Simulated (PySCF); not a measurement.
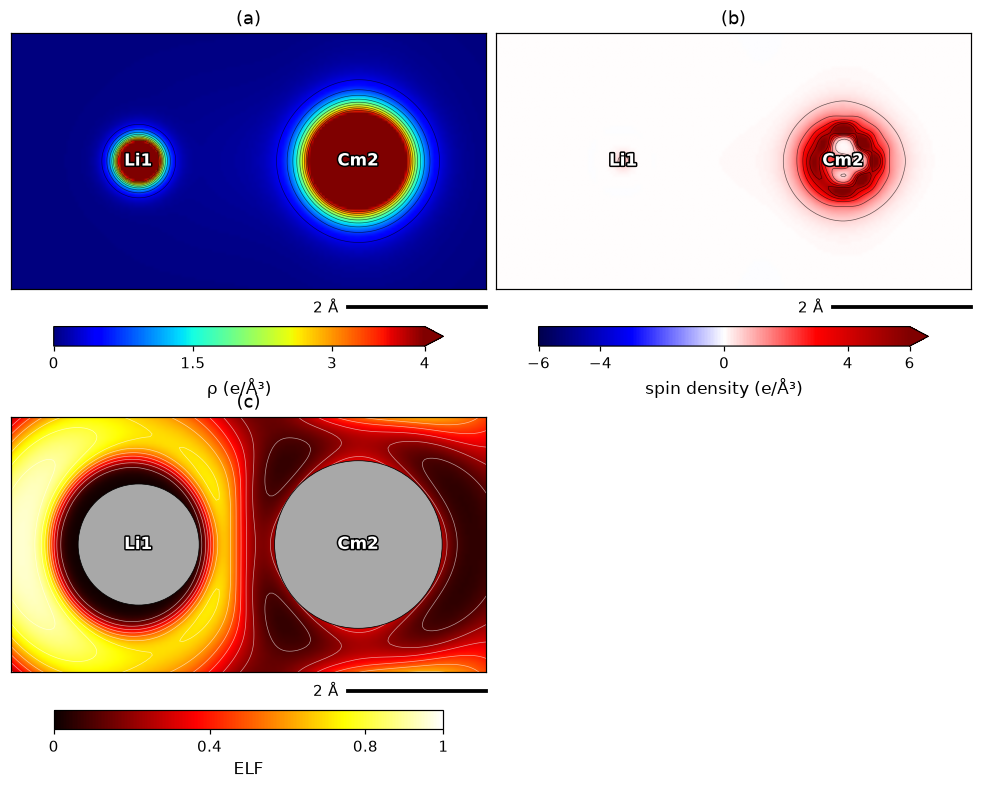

The picture shows: LiCm (multiplicity 10). (a) total electron density; (b) spin density; (c) electron localisation function on a plane that holds the molecular axis. Grey discs cover the atomic cores in the ELF map.

Theory: PBE0/ANO-RCC-VDZP, spin-free X2C-1e, Gaussian nucleus, at a bond length of 3.190 Å (PySCF).

Question: Interpret the plot.

Answer: The plane passes through Li and Cm nuclei.
Li–Cm (3.19 Å): ρ at the midpoint is about 0.13 e/Å³; the ELF peaks at about 0.65 between the atoms.
The unpaired spin (9 electrons) lies mostly on Cm2 (about 8.1) and Li1 (about 0.9), in electrons by Hirshfeld's partition.
